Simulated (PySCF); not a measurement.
NMR shielding calculation, with input and output: CH₆OSSi

CH₆OSSi, computed with GIAO PBE0/pcSseg-1 NMR shielding, non-relativistic, gas phase (PySCF 2.14.0).

The geometry comes from this level: PBE0-D3(BJ)/def2-SVP. Figures and captions count atoms from 1; the log counts them from 0 in places.

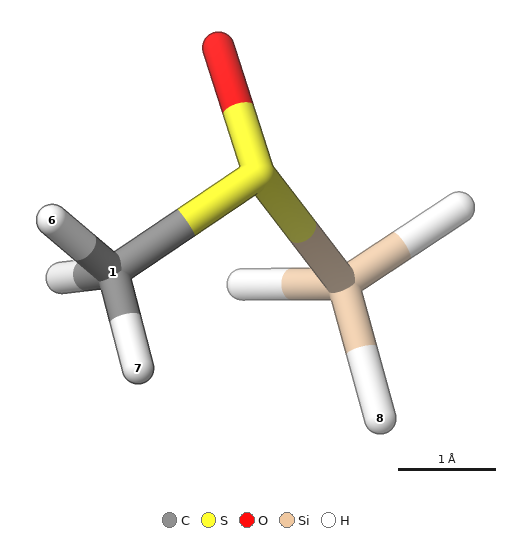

**Figure 1.** The structure as given in the input (stick view, seen at a tilt; atoms are numbered from 1 in the order of the input). Bond lengths as drawn: C–H 1.10 Å, C–S 1.83 Å, H–Si 1.49 Å, O–S 1.52 Å and S–Si 2.23 Å.

Input file
```
{"job": {"kind": "nmr", "xc": "PBE0", "basis": "pcSseg-1", "pop": false}, "charge": 0, "multiplicity": 1}
C      1.470550    -0.385986     0.079639
S      0.399101     0.848980    -0.732629
O      0.435040     2.102082     0.121521
Si    -1.547448    -0.068422    -0.143824
H      1.194044    -0.481739     1.139219
H      2.491631     0.014096     0.004646
H      1.405770    -1.350550    -0.445929
H     -1.748804    -1.402836    -0.786859
H     -2.572771     0.906283    -0.600082
H     -1.518230    -0.177254     1.341770
```

The first line tells a small driver script what to run in PySCF; the rest is the geometry in Å.

Hardware: 1 CPU thread, shared host.

Run as:
```bash
OMP_NUM_THREADS=1 python <driver script> task.json out
```

The program's output
```
coarse grid: 9144 points
cycle   1  E = -803.9354231878  dE =  3.948e-01  |g| = 8.807e-01  |ddm| = 2.855e+00
cycle   2  E = -802.3603015498  dE =  1.575e+00  |g| = 2.674e+00  |ddm| = 5.306e+00
cycle   3  E = -804.0864155847  dE = -1.726e+00  |g| = 1.700e-01  |ddm| = 4.878e+00
cycle   4  E = -804.0897406487  dE = -3.325e-03  |g| = 1.407e-01  |ddm| = 3.365e-01
cycle   5  E = -804.0946696943  dE = -4.929e-03  |g| = 1.862e-02  |ddm| = 1.439e-01
cycle   6  E = -804.0947629169  dE = -9.322e-05  |g| = 5.323e-03  |ddm| = 2.762e-02
cycle   7  E = -804.0947695846  dE = -6.668e-06  |g| = 1.465e-03  |ddm| = 6.498e-03
final grid: 78320 points
cycle   8  E = -804.1302994951  dE = -4.467e-06  |g| = 9.657e-03  |ddm| = 2.158e-02
cycle   9  E = -804.1302547203  dE =  4.477e-05  |g| = 1.744e-02  |ddm| = 2.775e-02
cycle  10  E = -804.1303177617  dE = -6.304e-05  |g| = 2.456e-03  |ddm| = 1.924e-02
cycle  11  E = -804.1303189447  dE = -1.183e-06  |g| = 2.466e-04  |ddm| = 2.061e-03
cycle  12  E = -804.1303189621  dE = -1.743e-08  |g| = 5.796e-05  |ddm| = 3.450e-04
cycle  13  E = -804.1303189629  dE = -7.669e-10  |g| = 1.827e-05  |ddm| = 7.861e-05
```

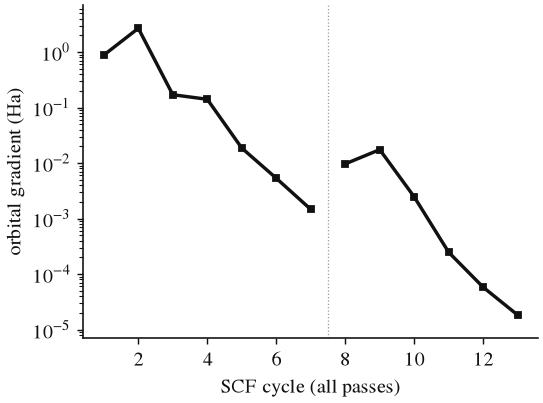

**Figure 2.** Convergence of the self-consistent field: orbital gradient against the SCF cycle. The dotted line marks the change from a coarse to the final integration grid. The first 7 cycles use a coarse grid, the final grid takes over at cycle 8, and the field converges after 13 cycles in all.

```
converged SCF energy = -804.1303189629

GIAO shielding tensors (ppm)
atom      isotropic    diamagn.    paramagn.     s11        s22        s33       span
  0 C      144.954     254.988    -110.034    113.349    140.266    181.246     67.898
  1 S      248.801    1053.674    -804.873     53.217    104.809    588.378    535.160
  2 O      328.827     397.044     -68.217    122.399    320.970    543.113    420.714
  3 Si     386.354     879.027    -492.672    321.428    385.127    452.508    131.079
  4 H       28.439      31.111      -2.672     24.990     27.889     32.438      7.447
  5 H       28.349      29.090      -0.741     25.007     26.462     33.580      8.573
  6 H       29.353      30.443      -1.090     25.748     26.856     35.456      9.708
  7 H       26.643      28.417      -1.774     23.500     24.586     31.842      8.341
  8 H       26.841      28.155      -1.314     23.745     25.079     31.698      7.953
  9 H       27.034      28.894      -1.860     24.403     25.822     30.877      6.474
```

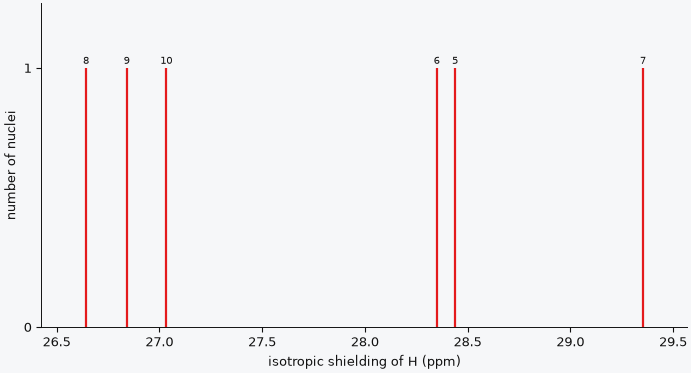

**Figure 3.** Isotropic shieldings of the hydrogen nuclei in this fixed geometry, labelled by atom number; shielding grows to the right, so chemical shift grows to the left. The least shielded is H8 (26.6 ppm), the most shielded H7 (29.4 ppm).

Results in brief

- outcome: converged
- total energy: −804.130319 hartree
- HOMO: −6.44 eV
- LUMO: −0.44 eV
- dipole moment: 4.05 D
- isotropic shielding, C: 145.0 ppm
- isotropic shielding, S: 248.8 ppm
- isotropic shielding, O: 328.8 ppm
- isotropic shielding, Si: 386.4 ppm
- isotropic shielding, H: 26.6 to 29.4 ppm
- wall time: 6.4 s
- peak memory: 0.51 GiB

Hardware: one thread of Intel Xeon Platinum 8488C. The machine was shared with other jobs.
